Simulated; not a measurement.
## λ, α²F and ρ(T) of ScGeB in the AlB2 type

The plan: relax ScGeB in the AlB2 type, check its phonons, and, if the lattice is stable, compute its Eliashberg function and ρ(T).

Method: DFT LDA, scalar-relativistic, plane waves, PAW; PAW set soft_1.

The structure was built from a prototype and need not be the compound's stable phase.

**1. The starting structure**

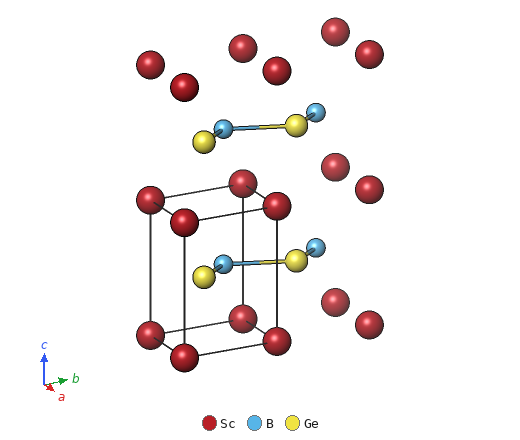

Start, viewed slightly off an axis; scandium red, boron blue, germanium yellow. 1×2×2 cells are drawn. Some periodic images of atoms are drawn too.

**2. Rough relaxation**

Large forces or a large pressure at the start call for a first relaxation with loose thresholds.

File input.yaml:

```yaml
crystal:
  lattice:
    - [3.91657, 0.0, 0.0]
    - [-1.95828, 3.39185, 0.0]
    - [0.0, 0.0, 4.1124]
  atoms:
    - { symbol: Sc, position: [0.0, 0.0, 0.0] }
    - { symbol: B, position: [0.33333333, 0.66666667, 0.5] }
    - { symbol: Ge, position: [0.66666667, 0.33333333, 0.5] }
kpoints:
  mp_grid: { grid: [6, 6, 6] }
hamiltonian:
  xc: lda
  pseudopotentials: { kind: paw, paw: { folder: soft_1 }, xc_functional: pbe }
scf:
  occupations: { method: gaussian, width: 0.1 }
output:
  forces: true
  stress: true
  eigenvalues: true
relax:
  adjacent_minimum: "off"
  f_tol: 0.05
  max_steps: 80
  cell: { stress_tol: 0.5 }
```

Run with:

```bash
dft run input.yaml --threads 4 --pin off --max-ram 12288MiB --backend cpu --events-out ev --progress --plain --runs-dir out
```

Numbers of over 12 decimals in the logs are rounded to 6 here.

What it wrote:

```text
The last accepted step is kept in <dir> (removed where the run ends without a failure and the disk answers)
Engine: dft, x86_64-unknown-linux-gnu
Pseudopotentials: kind: paw
Pseudopotential: Sc, paw, valence charge 11, recommended cutoff 420 eV (normal), soft_1/Sc.paw
Pseudopotential: B, paw, valence charge 3, recommended cutoff 420 eV (normal), soft_1/B.paw
Pseudopotential: Ge, paw, valence charge 14, recommended cutoff 420 eV (normal), soft_1/Ge.paw
Functional definition: SPW92
  exchange = slater_x
  correlation = pw_c
Crystal: 3 atoms, lattice volume = 54.631 Å³
Basis set: ecut = 420 eV, 1105 PW (Γ)
Bands: 18, of which v1, the nominal top of the filled ones, is band 14 counted from 1 (13 counted from 0)
Symmetry: 12 space group operations
Space group: P-6m2 (ITA 187), of the structure as read, at distance tolerance 3.8e-5 Å
k-points: 28 of 216 (time reversal used)
Non-local potential: Sc, projectors of the file, l = 0: 3, l = 1: 2, l = 2: 3, l = 3: 1
Non-local potential: B, projectors of the file, l = 0: 2, l = 1: 2, l = 2: 1
Non-local potential: Ge, projectors of the file, l = 0: 2, l = 1: 2, l = 2: 3, l = 3: 1
PAW form: soft (Blöchl's): semilocal exchange-correlation on the pseudo side does not see the compensation charge
PAW frozen core: Sc, regenerated for the run's functional, and the local potential with it (the file was generated under x = pbe(κ = 0.804, μ = 0.219515), c = pbe(β = 0.066725))
PAW frozen core: B, regenerated for the run's functional, and the local potential with it (the file was generated under x = pbe(κ = 0.804, μ = 0.219515), c = pbe(β = 0.066725))
PAW frozen core: Ge, regenerated for the run's functional, and the local potential with it (the file was generated under x = pbe(κ = 0.804, μ = 0.219515), c = pbe(β = 0.066725))
PAW one-centre angular grid: Sc, 590 points (default); XC on 64 Gauss nodes
PAW one-centre angular grid: B, 110 points (default); XC on 64 Gauss nodes
PAW one-centre angular grid: Ge, 590 points (default); XC on 64 Gauss nodes
Initial density: superposition of atomic densities (chi_scale 0.1, normalization cell, long waves kept (reshape's long-wave potential 0.00 eV rms))
Initial wavefunctions: pseudopotential atomic-orbital guess
Functional: x = slater, c = lda
SCF iter   1: F=—  HF=-6454.754730 eV  |F-HF|=—  |Δ(HF+E_count)|=         —  Δρ=3.33e-2  dr2=8.88e-1  ethr=3.10e-3  ⟨swp⟩=4.8  Hψ=2017  notcnv=0
preconditioner: auto → Resta (q_TF=auto, 2.441 Å⁻¹)  ε∞=3.3  [insulator: Δε(μ)=0.122 eV  Ē_g=14.862 eV  σ=0.100 eV  W_gap=0.58  n_scr=20 (ndim 8)  ℏωp=22.5 eV  f_vac=0.000  D(μ)=1.29/eV (n_scr^D=8)  ε∞_Penn≈3.3]
SCF iter   2: F=—  HF=-6454.506438 eV  |F-HF|=—  |Δ(HF+E_count)|=   2.48e-1  Δρ=1.38e-2  dr2=8.83e-2  ethr=3.10e-3  ⟨swp⟩=2.2  Hψ=1078  notcnv=0
preconditioner: auto → Kerker (q_TF=auto, 2.441 Å⁻¹)  [metal: Δε(μ)=0.037 eV  Ē_g=6.265 eV  σ=0.100 eV  W_gap=0.20  n_scr=20 (ndim 8)  ℏωp=15.9 eV  f_vac=0.000  D(μ)=2.02/eV (n_scr^D=20)]
SCF iter   3: F=—  HF=-6454.493972 eV  |F-HF|=—  |Δ(HF+E_count)|=   1.25e-2  Δρ=7.09e-3  dr2=2.07e-2  ethr=3.15e-4  ⟨swp⟩=2.0  Hψ=896  notcnv=0
SCF iter   4: F=—  HF=-6454.493569 eV  |F-HF|=—  |Δ(HF+E_count)|=   4.03e-4  Δρ=2.34e-3  dr2=2.64e-3  ethr=7.40e-5  ⟨swp⟩=2.0  Hψ=827  notcnv=0
SCF iter   5: F=—  HF=-6454.493536 eV  |F-HF|=—  |Δ(HF+E_count)|=   3.28e-5  Δρ=4.15e-4  dr2=1.05e-4  ethr=9.43e-6  ⟨swp⟩=2.0  Hψ=647  notcnv=0
SCF iter   6: F=—  HF=-6454.493512 eV  |F-HF|=—  |Δ(HF+E_count)|=   2.40e-5  Δρ=9.09e-5  dr2=7.39e-6  ethr=3.77e-7  ⟨swp⟩=2.0  Hψ=764  notcnv=0
SCF iter   7: F=—  HF=-6454.493511 eV  |F-HF|=—  |Δ(HF+E_count)|=   1.24e-6  Δρ=5.52e-5  dr2=2.02e-6  ethr=2.64e-8  ⟨swp⟩=2.1  Hψ=820  notcnv=0
SCF iter   8: F=—  HF=-6454.493510 eV  |F-HF|=—  |Δ(HF+E_count)|=   7.47e-7  Δρ=1.25e-5  dr2=1.62e-7  ethr=7.22e-9  ⟨swp⟩=2.0  Hψ=847  notcnv=0
SCF iter   9: F=-6454.493510 eV  HF=-6454.493510 eV  |F-HF|=1.12e-8  |Δ(HF+E_count)|=   3.27e-9  Δρ=4.03e-6  dr2=1.73e-8  ethr=3.57e-10  ⟨swp⟩=4.1  Hψ=1556  notcnv=0
SCF 1 converged in 9 iterations: F = -6454.493510 eV  dr2 = 1.73e-8
  greatest PAW one-centre occupation: 0.998 electrons in one spin orbital (limit 2), on the Ge atom at site 2 (counted from 0), in its partial waves of l = 2
relax step   1: F+E_penalty+E_count = -6454.49351019 eV  Δ(F+E_penalty+E_count) = +0.000e0 eV  max|allowed force component| = 1.187e-16 eV/Å  Δτ_max = 0.0000 Å  P = -24.236 GPa  Ω = 54.631 Å³  (9 SCF iters, dr2 threshold 1.00e-7 eV, accepted)
Crystal: 3 atoms, lattice volume = 47.206 Å³
Basis set: ecut = 420 eV, 925 PW (Γ)
Initial density: handed on by an earlier stage of this run
Initial wavefunctions: those handed on with the density
iter 1 solved again at ethr=2.38e-4 eV; its pass at ethr=3.10e-3 eV (dr2=6.66e-2 eV) is discarded
SCF iter   1: F=—  HF=-6455.565692 eV  |F-HF|=—  |Δ(HF+E_count)|=         —  Δρ=9.78e-3  dr2=6.81e-2  ethr=2.38e-4  ⟨swp⟩=1.0  Hψ=2949  notcnv=0
preconditioner: auto → none  [metal: Δε(μ)=0.050 eV  Ē_g=6.968 eV  σ=0.100 eV  W_gap=0.26  n_scr=8 (ndim 8)  ℏωp=17.1 eV  f_vac=0.000  D(μ)=1.00/eV (n_scr^D=8)]
SCF iter   2: F=—  HF=-6455.545384 eV  |F-HF|=—  |Δ(HF+E_count)|=   2.03e-2  Δρ=3.19e-3  dr2=6.44e-3  ethr=2.38e-4  ⟨swp⟩=2.0  Hψ=755  notcnv=0
SCF iter   3: F=—  HF=-6455.543512 eV  |F-HF|=—  |Δ(HF+E_count)|=   1.87e-3  Δρ=1.67e-3  dr2=9.64e-4  ethr=2.30e-5  ⟨swp⟩=2.9  Hψ=788  notcnv=0
SCF iter   4: F=—  HF=-6455.543467 eV  |F-HF|=—  |Δ(HF+E_count)|=   4.46e-5  Δρ=8.65e-4  dr2=5.36e-4  ethr=3.44e-6  ⟨swp⟩=2.0  Hψ=876  notcnv=0
SCF iter   5: F=—  HF=-6455.543360 eV  |F-HF|=—  |Δ(HF+E_count)|=   1.07e-4  Δρ=2.13e-4  dr2=7.96e-6  ethr=1.91e-6  ⟨swp⟩=2.2  Hψ=659  notcnv=0
SCF iter   6: F=—  HF=-6455.543361 eV  |F-HF|=—  |Δ(HF+E_count)|=   9.36e-7  Δρ=5.31e-5  dr2=3.90e-7  ethr=2.84e-8  ⟨swp⟩=2.1  Hψ=672  notcnv=0
SCF iter   7: F=-6455.543361 eV  HF=-6455.543361 eV  |F-HF|=1.61e-8  |Δ(HF+E_count)|=   2.12e-7  Δρ=6.88e-6  dr2=2.02e-8  ethr=1.07e-9  ⟨swp⟩=4.4  Hψ=1982  notcnv=0
SCF 2 converged in 7 iterations: F = -6455.543361 eV  dr2 = 2.02e-8
relax step   2: F+E_penalty+E_count = -6455.54336129 eV  Δ(F+E_penalty+E_count) = -1.050e0 eV  max|allowed force component| = 2.251e-16 eV/Å  Δτ_max = 0.0000 Å  P = -19.255 GPa  Ω = 47.206 Å³  energy of the carried Pulay correction = +2.123e-3 eV  (7 SCF iters, dr2 threshold 3.00e-7 eV, accepted)
Crystal: 3 atoms, lattice volume = 40.959 Å³
Basis set: ecut = 420 eV, 787 PW (Γ)
iter 1 solved again at ethr=3.68e-4 eV; its pass at ethr=3.10e-3 eV (dr2=1.03e-1 eV) is discarded
SCF iter   1: F=—  HF=-6456.107188 eV  |F-HF|=—  |Δ(HF+E_count)|=         —  Δρ=1.29e-2  dr2=1.05e-1  ethr=3.68e-4  ⟨swp⟩=1.0  Hψ=2972  notcnv=0
preconditioner: auto → none  [metal: Δε(μ)=0.081 eV  Ē_g=20.372 eV  σ=0.100 eV  W_gap=0.42  n_scr=8 (ndim 8)  ℏωp=29.6 eV  f_vac=0.000  D(μ)=0.94/eV (n_scr^D=2)]
SCF iter   2: F=—  HF=-6456.079924 eV  |F-HF|=—  |Δ(HF+E_count)|=   2.73e-2  Δρ=5.47e-3  dr2=2.42e-2  ethr=3.68e-4  ⟨swp⟩=2.1  Hψ=759  notcnv=0
SCF iter   3: F=—  HF=-6456.073525 eV  |F-HF|=—  |Δ(HF+E_count)|=   6.40e-3  Δρ=1.50e-3  dr2=7.13e-4  ethr=8.66e-5  ⟨swp⟩=2.0  Hψ=768  notcnv=0
SCF iter   4: F=—  HF=-6456.073206 eV  |F-HF|=—  |Δ(HF+E_count)|=   3.19e-4  Δρ=4.14e-4  dr2=3.31e-5  ethr=2.55e-6  ⟨swp⟩=2.3  Hψ=755  notcnv=0
SCF iter   5: F=—  HF=-6456.073212 eV  |F-HF|=—  |Δ(HF+E_count)|=   5.54e-6  Δρ=8.14e-5  dr2=1.12e-6  ethr=1.18e-7  ⟨swp⟩=2.0  Hψ=785  notcnv=0
SCF iter   6: F=-6456.073212 eV  HF=-6456.073212 eV  |F-HF|=1.08e-7  |Δ(HF+E_count)|=   5.45e-7  Δρ=1.59e-5  dr2=1.33e-7  ethr=1.07e-9  ⟨swp⟩=5.1  Hψ=2091  notcnv=0
SCF 3 converged in 6 iterations: F = -6456.073212 eV  dr2 = 1.33e-7
relax step   3: F+E_penalty+E_count = -6456.07321224 eV  Δ(F+E_penalty+E_count) = -5.299e-1 eV  max|allowed force component| = 1.789e-16 eV/Å  Δτ_max = 0.0000 Å  P = -5.480 GPa  Ω = 40.959 Å³  energy of the carried Pulay correction = +4.164e-3 eV  (6 SCF iters, dr2 threshold 3.00e-7 eV, accepted)
[...]
relax step   4: F+E_penalty+E_count = -6456.11044086 eV  Δ(F+E_penalty+E_count) = -3.723e-2 eV  max|allowed force component| = 1.156e-16 eV/Å  Δτ_max = 0.0000 Å  P = +0.805 GPa  Ω = 38.985 Å³  energy of the carried Pulay correction = +4.870e-3 eV  (6 SCF iters, dr2 threshold 3.00e-7 eV, accepted)
[...]
relax step   5: F+E_penalty+E_count = -6456.11269168 eV  Δ(F+E_penalty+E_count) = -2.251e-3 eV  max|allowed force component| = 3.362e-16 eV/Å  Δτ_max = 0.0000 Å  P = +0.006 GPa  Ω = 38.997 Å³  energy of the carried Pulay correction = +4.869e-3 eV  (5 SCF iters, dr2 threshold 3.00e-7 eV, accepted)
[...]
relax step   6: F+E_penalty+E_count = -6456.11306312 eV  Δ(F+E_penalty+E_count) = -3.714e-4 eV  max|allowed force component| = 1.049e-16 eV/Å  Δτ_max = 0.0000 Å  P = +0.013 GPa  Ω = 39.048 Å³  energy of the carried Pulay correction = +4.850e-3 eV  (4 SCF iters, dr2 threshold 3.00e-7 eV, accepted)
Initial wavefunctions: pseudopotential atomic-orbital guess (no wavefunctions were taken with the density)
iter 1 solved again at ethr=4.95e-8 eV; its pass at ethr=3.10e-3 eV (dr2=1.38e-5 eV) is discarded
SCF iter   1: F=—  HF=-6456.110693 eV  |F-HF|=—  |Δ(HF+E_count)|=         —  Δρ=2.46e-4  dr2=2.89e-6  ethr=4.95e-8  ⟨swp⟩=3.0  Hψ=3397  notcnv=0
preconditioner: auto → none  [insulator: Δε(μ)=0.187 eV  Ē_g=20.656 eV  σ=0.100 eV  W_gap=0.81  n_scr=8 (ndim 8)  ℏωp=30.3 eV  f_vac=0.000  D(μ)=0.41/eV (n_scr^D=0)  ε∞_Penn≈3.2]
SCF iter   2: F=—  HF=-6456.110695 eV  |F-HF|=—  |Δ(HF+E_count)|=   1.72e-6  Δρ=1.35e-4  dr2=1.32e-6  ethr=1.03e-8  ⟨swp⟩=2.0  Hψ=644  notcnv=0
SCF iter   3: F=—  HF=-6456.110696 eV  |F-HF|=—  |Δ(HF+E_count)|=   1.03e-6  Δρ=3.50e-5  dr2=1.99e-7  ethr=4.71e-9  ⟨swp⟩=2.0  Hψ=780  notcnv=0
SCF iter   4: F=—  HF=-6456.110696 eV  |F-HF|=—  |Δ(HF+E_count)|=   2.70e-8  Δρ=9.78e-6  dr2=3.55e-8  ethr=7.11e-10  ⟨swp⟩=2.0  Hψ=839  notcnv=0
SCF iter   5: F=-6456.110696 eV  HF=-6456.110696 eV  |F-HF|=1.82e-9  |Δ(HF+E_count)|=   5.58e-9  Δρ=2.71e-6  dr2=2.69e-9  ethr=1.07e-11  ⟨swp⟩=2.6  Hψ=1881  notcnv=0
SCF 7 converged in 5 iterations: F = -6456.110696 eV  dr2 = 2.69e-9
relax step   7: F+E_penalty+E_count = -6456.11069576 eV  Δ(F+E_penalty+E_count) = +2.367e-3 eV  max|allowed force component| = 1.234e-16 eV/Å  Δτ_max = 0.0000 Å  P = -0.033 GPa  Ω = 39.048 Å³  stress off target by 4.05e-2 GPa  SCF on the basis re-selected at this cell (its energy is not comparable with the rows above)  (5 SCF iters)
basis re-selected at this cell: Δ(F+E_penalty+E_count) = +2.367e-3 eV, ΔP = -0.046 GPa vs the last step (what re-selecting the basis moved, of the pressure what is left beyond the Pulay correction that the steps carried, after the strain that the cell walked since its last selection, with what the two solves' SCF thresholds leave and, on support functions, any second-order correction that the steps lacked; it is no measure of the basis error at this ecutwfc). The dense FFT grid was sized anew with the basis: this SCF ran on 24×24×25 points, the steps before it on 27×27×30, so part of this shift can come from that change (see relax.cell in the input reference). [rest of the remark cut]
SCF converged after 5 iterations
Free energy (F): -6456.110696 eV
Harris-Foulkes:  -6456.110696 eV  (|F-HF|=1.82e-9)
Internal energy: -6456.108650 eV  (E = F + TS)
E sigma→0 (E₀):  -6456.109673 eV
Entropy (-TS):   -0.002045 eV (-0.682 meV/atom)
Fermi energy:    13.721690 eV
--- Per-component energies (eV) ---
  E_band       = -189.804580
  E_kinetic    = 357.135034
  E_local      = -2655.259093  (includes V_loc(G=0)·N_el)
  E_nonlocal   = 377.077527
  E_hartree    = 1210.666835
  E_xc         = -192.454639
  E_vxc        = -213.825070  (∫ρ·V_xc dr)
  E_paw        = -2953.879185  (= ΣΔE_a)
  E_vpaw       = -476.267289  (= ΣTr[D̂ρ^β])
  E_aug_tail   = 0.000046  (compensation charges beyond the density's cutoff)
  E_ewald      = -2601.654259
  E_core_change = 2.259084  (= ΣΔE_core)
  E_smearing   = -0.002045  (= −TS)
  E_closure    = 0.000000  (closes the sum)
  Σ components = -6456.110696   (vs F -6456.110696, Δ=0.00e0)
--- Forces (eV/Å), atoms counted from 1 ---
  atom   1  Sc     0.00000000    -0.00000000    -0.00000000
  atom   2  B     -0.00000000    -0.00000000     0.00000000
  atom   3  Ge     0.00000000     0.00000000     0.00000000
  max |Σ_I F_I| component: 7.40e-17 eV/Å
--- Stress (GPa, compression-positive) ---
       -0.040485       0.000000       0.000000
       -0.000000      -0.040485      -0.000000
        0.000000      -0.000000      -0.018674
  P = ⅓ Tr σ = -0.0332 GPa (-0.332 kbar)
--- Band table (eV; the first three rows and the last of 28) ---
  k-point 0: bands = [... 10 lower, 10.8933, 10.8933, 10.9614, 12.3243, 15.5994, 15.8621, 15.8621, 16.3856]
  k-point 1: bands = [... 10 lower, 9.3587, 11.1022, 11.1022, 13.6357, 14.7576, 14.7576, 15.8011, 16.4259]
  k-point 2: bands = [... 10 lower, 7.5266, 11.6356, 11.6356, 13.8582, 13.8582, 15.0610, 15.3760, 15.3760]
  k-point 27: bands = [... 10 lower, 5.0782, 7.7851, 10.3198, 10.8220, 16.5672, 16.9660, 17.2295, 17.3063]
--- Relaxed structure (6 steps of the walk, 6 accepted, 1 SCFs on fresh bases) ---
  F+E_penalty+E_count = -6456.11069576 eV   max|allowed force component| = 1.234e-16 eV/Å   (the final SCF, on the basis selected at the relaxed cell)
  cell:  # Å, volume = 39.0484 Å³
    - [3.515783, -2.5913466041172642e-6, 0.0]
    - [-1.757889, 3.044759, 0.0]
    - [0.0, 0.0, 3.647775]
  atoms:
    - { symbol: Sc, position: [0, 0, 0.0] }
    - { symbol: B, position: [0.333333, 0.666667, 0.500000] }
    - { symbol: Ge, position: [0.666667, 0.333333, 0.500000] }
```

It took 7.4 s on 4 threads of Intel Xeon Platinum 8488C (Sapphire Rapids), shared host; peak memory 0.5 GiB; 27 s of CPU time.

Relaxation path:

```csv
step,energy less that of the first step (eV),largest force component (eV/Å),pressure (GPa),volume (Å³)
1,0.0000,0.0000,-24.24,54.63
2,-1.0499,0.0000,-19.25,47.21
3,-1.5797,0.0000,-5.48,40.96
4,-1.6169,0.0000,0.81,38.99
5,-1.6192,0.0000,0.01,39.00
6,-1.6196,0.0000,0.01,39.05
7*,-1.6172,0.0000,-0.03,39.05
```

Relaxation steps marked * repeat the geometry before them on a plane-wave basis chosen anew for their cell, so energy and pressure can jump there.

Forces are held to the 12 operations that the run works with; a distortion that breaks them can't arise in this run.

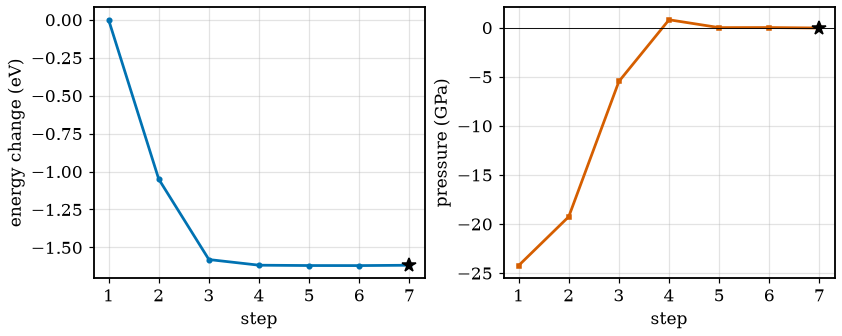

Energy and pressure along the relaxation. Stars mark steps on a basis chosen anew.

```csv
"conventional cell, symmetrised",before,after,change
a (Å),3.917,3.516,-10.2 %
b (Å),3.917,3.516,-10.2 %
c (Å),4.112,3.648,-11.3 %
volume (Å³/atom),18.21,13.02,-28.5 %
```

The relaxed structure:

```xyz
3
Lattice="3.5158 0.0000 0.0000 -1.7579 3.0448 0.0000 0.0000 0.0000 3.6478" Properties=species:S:1:pos:R:3 pbc="T T T"
Sc    0.0000    0.0000    0.0000
B     0.0000    2.0298    1.8239
Ge    1.7579    1.0149    1.8239
```

Numbers from this step:

```yaml
pressure: -0.03321 GPa
volume_per_atom: 13.02 Å³/atom
metallic_on_mesh: yes
gap_on_the_k_mesh: 0 eV
```

The largest force is now zero by symmetry and the largest stress component 0.040 GPa.

**3. Relaxation**

The structure is brought to rest under this functional.

input.yaml, the sections that differ from step 2:

```yaml
crystal:
  lattice:
    - [3.5157831333, -2.5913e-06, 0.0]
    - [-1.7578893225, 3.0447588033, 0.0]
    - [0.0, 0.0, 3.6477747516]
  atoms:
    - { symbol: Sc, position: [0.0, 0.0, 0.0] }
    - { symbol: B, position: [0.3333333333, 0.6666666667, 0.5] }
    - { symbol: Ge, position: [0.6666666667, 0.3333333333, 0.5] }
kpoints:
  mp_grid: { grid: [9, 9, 8] }
relax:
  adjacent_minimum: "off"
  f_tol: 0.005
  max_steps: 80
  cell: { stress_tol: 0.05 }
# hamiltonian, scf, output: as in step 2
```

What it wrote:

```text
[the first part of the log is left out]
  E_paw        = -2953.883579  (= ΣΔE_a)
  E_vpaw       = -476.280197  (= ΣTr[D̂ρ^β])
  E_aug_tail   = 0.000046  (compensation charges beyond the density's cutoff)
  E_ewald      = -2600.521607
  E_core_change = 2.259084  (= ΣΔE_core)
  E_smearing   = -0.001858  (= −TS)
  E_closure    = -0.000000  (closes the sum)
  Σ components = -6456.135832   (vs F -6456.135832, Δ=0.00e0)
[...]
--- Stress (GPa, compression-positive) ---
       -0.001328      -0.000000       0.000000
        0.000000      -0.001328       0.000000
        0.000000       0.000000       0.005291
  P = ⅓ Tr σ = 0.0009 GPa (0.009 kbar)
--- Band table (eV; the first three rows and the last of 60) ---
[...]
--- Relaxed structure (4 steps of the walk, 4 accepted, 1 SCFs on fresh bases) ---
[...]
cell:  # Å, volume = 39.0899 Å³
    - [3.510712, -2.587572963471893e-6, 0.0]
    - [-1.755354, 3.040367, 0.0]
    - [0.0, 0.0, 3.662214]
  atoms:
    - { symbol: Sc, position: [0, 0, 0.0] }
    - { symbol: B, position: [0.333333, 0.666667, 0.5] }
    - { symbol: Ge, position: [0.666667, 0.333333, 0.5] }
```

It took 7 s on 4 threads; peak memory 0.53 GiB; 26 s of CPU time.

Relaxation path:

```csv
step,energy less that of the first step (eV),largest force component (eV/Å),pressure (GPa),volume (Å³)
1,0.0000,0.0000,-0.05,39.05
2,-0.0003,0.0000,-0.23,39.15
3,-0.0004,0.0000,-0.04,39.10
4,-0.0004,0.0000,0.00,39.09
5,-0.0004,0.0000,0.00,39.09
```

The log counts 1 steps on a newly chosen plane-wave basis, not all of them marked here; energy and pressure can jump at such steps.

```csv
"conventional cell, symmetrised",before,after,change
a (Å),3.516,3.511,-0.1 %
b (Å),3.516,3.511,-0.1 %
c (Å),3.648,3.662,+0.4 %
volume (Å³/atom),13.02,13.03,+0.1 %
```

Final coordinates:

```xyz
3
Lattice="3.5107 0.0000 0.0000 -1.7554 3.0404 0.0000 0.0000 0.0000 3.6622" Properties=species:S:1:pos:R:3 pbc="T T T"
Sc    0.0000    0.0000    0.0000
B     0.0000    2.0269    1.8311
Ge    1.7554    1.0135    1.8311
```

Numbers from this step:

```yaml
pressure: 8.78e-4 GPa
volume_per_atom: 13.03 Å³/atom
```

The largest force is now zero by symmetry and the largest stress component 0.0053 GPa.

**4. Relaxing tightly for phonons**

No force is left; the cell is relaxed once more with another smearing and tight thresholds.

input.yaml, the sections that differ from step 3:

```yaml
crystal:
  lattice:
    - [3.5107120537, -2.5876e-06, 0.0]
    - [-1.755353786, 3.0403671177, 0.0]
    - [0.0, 0.0, 3.6622139735]
  atoms:
    - { symbol: Sc, position: [0.0, 0.0, 0.0] }
    - { symbol: B, position: [0.3333333333, 0.6666666667, 0.5] }
    - { symbol: Ge, position: [0.6666666667, 0.3333333333, 0.5] }
scf:
  occupations: { method: methfessel_paxton, width: 0.2 }
relax:
  adjacent_minimum: "off"
  f_tol: 0.001
  max_steps: 60
  cell: { stress_tol: 0.01 }
# kpoints, hamiltonian, output: as in step 3
```

What it wrote:

```text
[the first part of the log is left out]
  E_paw        = -2953.886367  (= ΣΔE_a)
  E_vpaw       = -476.284763  (= ΣTr[D̂ρ^β])
  E_aug_tail   = 0.000046  (compensation charges beyond the density's cutoff)
  E_ewald      = -2600.678533
  E_core_change = 2.259084  (= ΣΔE_core)
  E_smearing   = 0.001575  (= −TS)
  E_closure    = -0.000000  (closes the sum)
  Σ components = -6456.134317   (vs F -6456.134317, Δ=0.00e0)
[...]
--- Stress (GPa, compression-positive) ---
       -0.002635      -0.000000       0.000000
        0.000000      -0.002635       0.000000
        0.000000       0.000000       0.006171
  P = ⅓ Tr σ = 0.0003 GPa (0.003 kbar)
--- Band table (eV; the first three rows and the last of 60) ---
[...]
--- Relaxed structure (2 steps of the walk, 2 accepted, 1 SCFs on fresh bases) ---
[...]
cell:  # Å, volume = 39.0830 Å³
    - [3.510576, -2.5874548816802957e-6, 0.0]
    - [-1.755286, 3.040249, 0.0]
    - [0.0, 0.0, 3.661846]
  atoms:
    - { symbol: Sc, position: [0, 0, 0.0] }
    - { symbol: B, position: [0.333333, 0.666667, 0.5] }
    - { symbol: Ge, position: [0.666667, 0.333333, 0.5] }
```

Run time: 3.9 s. Hardware: 4 threads; peak memory 0.54 GiB.

Little changed from the start: no atom moved by 0.005 Å and no cell edge by 0.1 %.

Numbers from this step:

* pressure: 3.00e-4 GPa

The largest force is now zero by symmetry and the largest stress component 0.0062 GPa, small enough for phonons.

[end of part 1 of 5]

[Logs are printed without paths, hosts, clocks, repeated set-up lines and the standing remarks that a program may print on its own settings, such as how far it seeks lower states.]

[Hosts, paths, dates, database ids (printed as entryN), source tags and the programs' standing remarks are cut or masked in the printed files.]
